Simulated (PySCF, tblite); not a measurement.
# C5H7FO: protonation, part 4 of 4

tblite 0.8.0 and PySCF 2.14.0. Atoms count from 0. Earlier steps stand in the parts before.

## 20. Relaxing the molecule at BP86-D3(BJ)/def2-SVP

This step treats C₅H₈FO+, `C=C[OH+]/C=C/CF`.

The job: settings as JSON, then the geometry in Å.

```
{"job": {"xc": "BP86", "basis": "def2-SVP", "d3": "d3bj", "grid": 1, "kind": "geom"}, "charge": 1, "multiplicity": 1}
C      3.064272    -0.540612    -0.144970
C      2.106350     0.348649    -0.052555
O      0.956825     0.134793     0.785577
C     -0.328589     0.399026     0.209659
C     -1.350319    -0.423765     0.345832
C     -2.700760    -0.103094    -0.201711
F     -2.685289     1.083121    -0.868461
H      3.043519    -1.497152     0.353255
H      3.938930    -0.330978    -0.735501
H      2.078756     1.320191    -0.519378
H     -0.369918     1.354707    -0.290089
H     -1.281835    -1.370400     0.864632
H     -3.024091    -0.877921    -0.907857
H     -3.438031    -0.022894     0.607246
H      0.987282    -0.766307     1.180596
```

The log of the run:

```text
step   0  E = -369.76510004  max force = 0.015811
step   1  E = -369.77105359  max force = 0.003489
step   2  E = -369.77120738  max force = 0.001127
step   3  E = -369.77127913  max force = 0.001226
step   4  E = -369.77129987  max force = 0.001021
step   5  E = -369.77127579  max force = 0.001095
step   6  E = -369.77129089  max force = 0.001274
step   7  E = -369.77133319  max force = 0.000911
step   8  E = -369.77135621  max force = 0.000446
step   9  E = -369.77136813  max force = 0.000108
optimisation converged
```

Wall time 61 s (1 thread of Intel Xeon 6975P-C, shared host).

Step by step:

| step | energy from step 0 (eV) | largest force component (eV/Å) |
| --- | --- | --- |
| 0 | 0.0000 | 0.8130 |
| 1 | -0.1620 | 0.1794 |
| 2 | -0.1662 | 0.0580 |
| 3 | -0.1681 | 0.0630 |
| 4 | -0.1687 | 0.0525 |
| 5 | -0.1681 | 0.0563 |
| 6 | -0.1685 | 0.0655 |
| 7 | -0.1696 | 0.0468 |
| 8 | -0.1702 | 0.0229 |
| 9 | -0.1706 | 0.0056 |

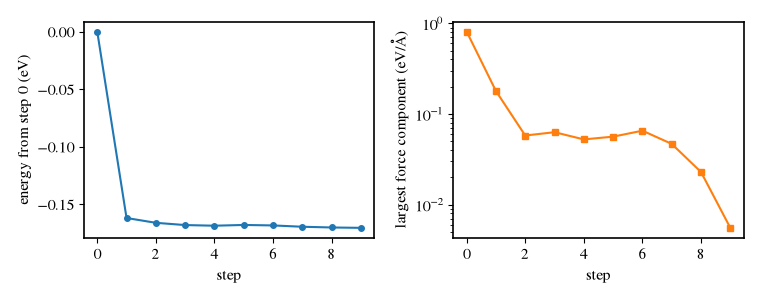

Energy and largest force along the relaxation.

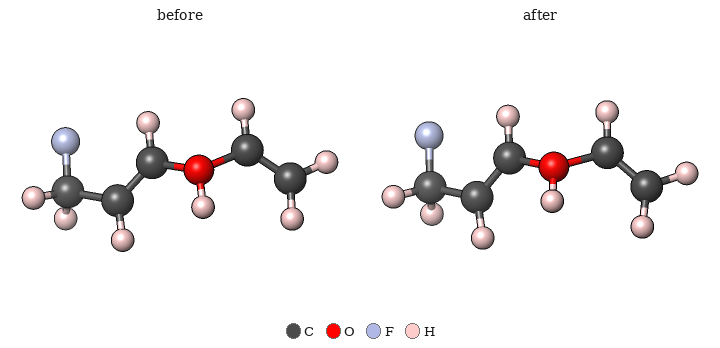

Before and after, at one scale.

Close pairs (by a distance rule), those that changed most:

| bond | before (Å) | after (Å) | change (Å) |
| --- | --- | --- | --- |
| O2–C3 | 1.433 | 1.468 | +0.035 |
| C1–O2 | 1.439 | 1.471 | +0.032 |
| C0–H8 | 1.076 | 1.102 | +0.026 |
| C0–H7 | 1.079 | 1.103 | +0.024 |
| C4–H11 | 1.082 | 1.105 | +0.024 |
| C1–H9 | 1.078 | 1.098 | +0.020 |
| C5–H12 | 1.097 | 1.115 | +0.018 |
| C5–H13 | 1.097 | 1.115 | +0.018 |

The end geometry stands in the next job.

| at the end point | value |
| --- | --- |
| point group (found at 0.08 Å tolerance) | C1 |
| rotational constants (GHz, main isotopes) | 8.503, 0.982, 0.938 |

## 21. Single point (C₅H₈FO+, C=C[OH+]/C=C/CF, multiplicity 1): B3LYP-D3(BJ)/def2-TZVP

Geometry: BP86-D3(BJ)/def2-SVP.

The job: settings as JSON, then the geometry in Å.

```
{"job": {"kind": "sp", "xc": "B3LYP", "basis": "def2-TZVP", "d3": "d3bj", "grid": 2}, "charge": 1, "multiplicity": 1}
C      3.045165    -0.692929     0.233134
C      2.159610     0.289360     0.126832
O      0.880172     0.217669     0.848660
C     -0.368247     0.495604     0.128822
C     -1.367594    -0.386306     0.143652
C     -2.669860    -0.067485    -0.536818
F     -2.607677     1.158484    -1.157058
H      2.880770    -1.618880     0.808773
H      4.013935    -0.574087    -0.277729
H      2.214025     1.246540    -0.408237
H     -0.328056     1.492278    -0.327434
H     -1.290904    -1.366395     0.649213
H     -2.897524    -0.861313    -1.286233
H     -3.492884    -0.070710     0.216141
H      0.820345    -0.557004     1.460455
```

The log of the run:

```text
coarse grid: 12568 points
cycle   1  E = -370.1312531612  dE =  1.013e+00  |g| = 6.371e-01  |ddm| = 2.813e+00
cycle   2  E = -370.0312041854  dE =  1.000e-01  |g| = 9.768e-01  |ddm| = 1.493e+00
cycle   3  E = -370.2094795821  dE = -1.783e-01  |g| = 1.310e-01  |ddm| = 9.163e-01
cycle   4  E = -370.2120787555  dE = -2.599e-03  |g| = 7.170e-02  |ddm| = 1.221e-01
cycle   5  E = -370.2131040344  dE = -1.025e-03  |g| = 2.016e-02  |ddm| = 4.960e-02
cycle   6  E = -370.2131838529  dE = -7.982e-05  |g| = 5.096e-03  |ddm| = 1.475e-02
cycle   7  E = -370.2131889009  dE = -5.048e-06  |g| = 1.732e-03  |ddm| = 3.749e-03
final grid: 121832 points
cycle   8  E = -370.2094127504  dE = -7.050e-05  |g| = 7.313e-03  |ddm| = 8.010e-02
cycle   9  E = -370.2093979038  dE =  1.485e-05  |g| = 1.136e-02  |ddm| = 1.035e-02
cycle  10  E = -370.2094233112  dE = -2.541e-05  |g| = 1.807e-03  |ddm| = 6.779e-03
cycle  11  E = -370.2094239914  dE = -6.803e-07  |g| = 5.109e-04  |ddm| = 1.443e-03
cycle  12  E = -370.2094240434  dE = -5.199e-08  |g| = 2.397e-04  |ddm| = 4.494e-04
cycle  13  E = -370.2094240566  dE = -1.316e-08  |g| = 3.735e-05  |ddm| = 1.719e-04
cycle  14  E = -370.2094240568  dE = -2.315e-10  |g| = 2.017e-05  |ddm| = 3.326e-05
converged SCF energy = -370.2094240568
```

Wall time 14 s (1 thread of Intel Xeon 6975P-C, shared host); peak memory 0.78 GiB.

## 22. Protonation: B3LYP-D3(BJ)/def2-TZVP

This step combines the energies above: geometries from BP86-D3(BJ)/def2-SVP, zero-point and thermal terms from GFN2-xTB.

The job: settings as JSON, then the geometry in Å.

```
{"job": {"kind": "pa", "geom": {"xc": "BP86", "basis": "def2-SVP", "d3": "d3bj", "grid": 1}, "level": {"xc": "B3LYP", "basis": "def2-TZVP", "d3": "d3bj"}}, "charge": 0, "multiplicity": 1}
C      3.277690    -0.273984     0.126411
C      2.049882     0.201613    -0.143997
O      0.915122    -0.446960     0.263822
C     -0.296460     0.099108    -0.059639
C     -1.454273    -0.480280     0.308217
C     -2.792385     0.101174    -0.037908
F     -2.666798     1.272634    -0.775958
H      3.416373    -1.209390     0.688675
H      4.160921     0.278983    -0.220200
H      1.875350     1.138176    -0.706864
H     -0.268795     1.039129    -0.638762
H     -1.440493    -1.419525     0.885751
H     -3.398738    -0.623770    -0.633183
H     -3.376785     0.331270     0.885850
```

Output (the driver's rows laid out field by field):

```text
protonation site by site, B3LYP-D3(BJ)/def2-TZVP // BP86-D3(BJ)/def2-SVP

row 1
  formula                 C5H8FO
  charge                  1
  multiplicity            1
  smiles                  C/C=[O+]/C=C/CF
  kept                    yes
  pieces                  1
  point_group             Cs
  atom                    0
  element                 C
  triplet_less_singlet_ev 2.3243
  electronic              893.21
  enthalpy                872.71
  free_energy             841.13
  share_gas               0.9999

row 2
  formula                 C5H8FO
  charge                  1
  multiplicity            1
  smiles                  C=C/[O+]=C/CCF
  kept                    yes
  pieces                  1
  point_group             C1
  atom                    4
  element                 C
  electronic              872.25
  enthalpy                850.56
  free_energy             818.7
  share_gas               0.0001176

row 3
  formula                 C5H8FO
  charge                  1
  multiplicity            1
  smiles                  C=C[OH+]/C=C/CF
  kept                    yes
  pieces                  1
  point_group             C1
  atom                    2
  element                 O
  electronic              766.73
  enthalpy                746.1
  free_energy             714.76
  share_gas               7.259e-23
```

Run time: 4.7 min. Hardware: 1 thread of Intel Xeon 6975P-C, shared host; peak memory 0.78 GiB.

Energy given off on adding a proton (kJ/mol, gas phase, 298 K for the thermal columns):

| site | product | electronic | enthalpy | free energy |
| --- | --- | --- | --- | --- |
| C0 | C/C=[O+]/C=C/CF | 893.2 | 872.7 | 841.1 |
| C4 | C=C/[O+]=C/CCF | 872.2 | 850.6 | 818.7 |
| O2 | C=C[OH+]/C=C/CF | 766.7 | 746.1 | 714.8 |

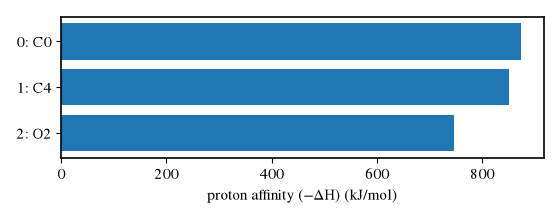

Energy given off on adding a proton, as enthalpies.

## 23. What came out

What follows sums up all 4 parts.

| quantity | value |
| --- | --- |
| strongest single infrared mode (GFN2-xTB) | 1203 cm⁻¹, 266 km/mol |
| zero-point energy (GFN2-xTB) | 66.9 kcal/mol |
| point group | Cs |
| rotational constants (main isotopes) | 10.66, 0.98, 0.91 GHz |
| proton affinity (−ΔH), C0 (B3LYP-D3(BJ)/def2-TZVP) | 872.7 kJ/mol |
| proton affinity (−ΔH), C4 (B3LYP-D3(BJ)/def2-TZVP) | 850.6 kJ/mol |
| proton affinity (−ΔH), O2 (B3LYP-D3(BJ)/def2-TZVP) | 746.1 kJ/mol |

What this shows: No mode is imaginary among the 36: a minimum at this level. GFN2-xTB is a fitted tight-binding method: band positions and strengths are rough. Its intensities can rank the bands wrongly. Over 3 steps the energy fell by 0.114 eV; of the close pairs, C0–H7 changed most, 1.075 to 1.100 Å (BP86/def2-SVP). At B3LYP-D3(BJ)/def2-TZVP the proton affinity (−ΔH) runs from 746.1 kJ/mol (O2) to 872.7 kJ/mol (C0).
